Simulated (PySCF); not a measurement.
**C$_{3}$H$_{12}$O$_{2}$Si$_{2}$ (SMILES CO[SiH2]OCC[SiH3]): density, localisation and related maps**

Input file:

```
{"job": {"kind": "nmr", "xc": "PBE0", "basis": "pcSseg-1"}, "charge": 0, "multiplicity": 1}
C     -3.102349     0.140293    -1.031854
O     -3.101628    -0.022742     0.357687
Si    -1.876391    -0.704056     1.238701
O     -0.497993     0.214771     1.292251
C      0.522498     0.242435     0.325257
C      1.883669     0.212231     0.992242
Si     3.349196     0.303407    -0.193190
H     -2.454985     0.978942    -1.346127
H     -2.763878    -0.770551    -1.561382
H     -4.127256     0.362871    -1.366161
H     -1.516427    -2.021526     0.619847
H     -2.382557    -0.805158     2.624540
H      0.417031     1.160364    -0.282246
H      0.427610    -0.614518    -0.372038
H      1.975748    -0.710422     1.590561
H      1.955936     1.051548     1.704648
H      3.304323     1.568579    -0.991017
H      4.629078     0.264185     0.576111
H      3.327201    -0.849112    -1.147672
```

Run with:

```sh
OMP_NUM_THREADS=1 python probes_run.py task.json out
```

Geometry: PBE0-D3(BJ)/def2-SVP.

Method: PBE0/pcSseg-1, SCF density, gas phase, non-relativistic (PySCF).

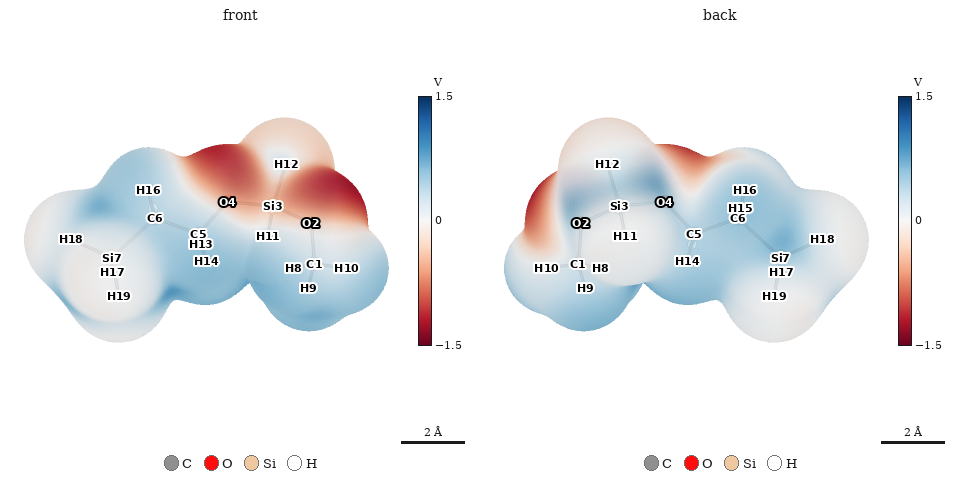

Figure 1. The molecular electrostatic potential painted on the density surface at 0.001 e/bohr³, seen from the front and from behind; the colour scale runs from red (negative) to blue (positive).

Q: Which sites attract a positive test charge, and which a negative one?

A: A positive charge is drawn to the negative regions and a negative charge to the positive ones. The most negative region (about −1.2 V) lies over O2, the most positive (about +0.8 V) over the C, H and Si atoms. O2 is a likely acceptor of a hydrogen bond.

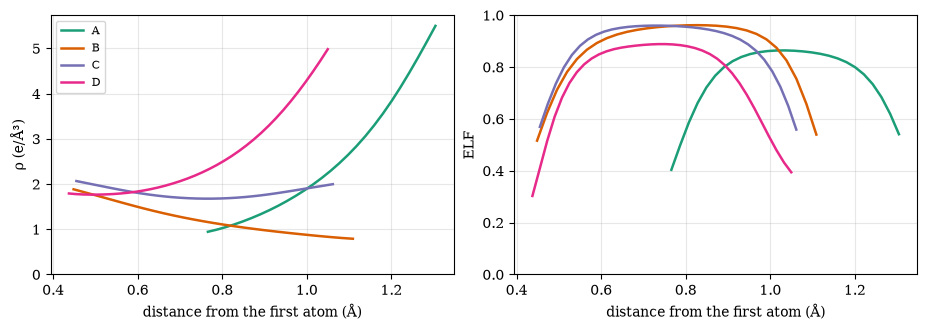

Figure 2. Electron density and ELF along straight lines between neighbouring atoms. The curves leave out the atomic cores.

Q: Which curve belongs to which contact (C–C, C–O, C–Si and Si–O)? The first atom named is at distance zero.

A: Curve A: Si–O (1.66 Å): ρ is about 1.1 e/Å³ halfway; the ELF peaks at about 0.85 between the atoms: a polar covalent bond. Curve B: C–Si (1.89 Å): the density is about 0.93 e/Å³ at the midpoint; the ELF peaks at about 0.95 between the atoms; a shared electron pair. Curve C: C–C (1.52 Å): the density is about 1.7 e/Å³ at the midpoint; the ELF peaks at about 0.95 between the atoms, as expected for a shared electron pair. Curve D: C–O (1.40 Å): ρ at the midpoint is about 2.1 e/Å³, with its minimum of 1.8 e/Å³ about 0.5 Å from C; the ELF peaks at about 0.90 between the atoms; a polar covalent bond.

Time and hardware: the PBE0/pcSseg-1 NMR shielding run behind this (19 atoms in its input) needed 36 s of wall time on one thread of Arm Neoverse V1, with a peak memory of 1 GiB. The host was shared with other jobs, which can slow a run.
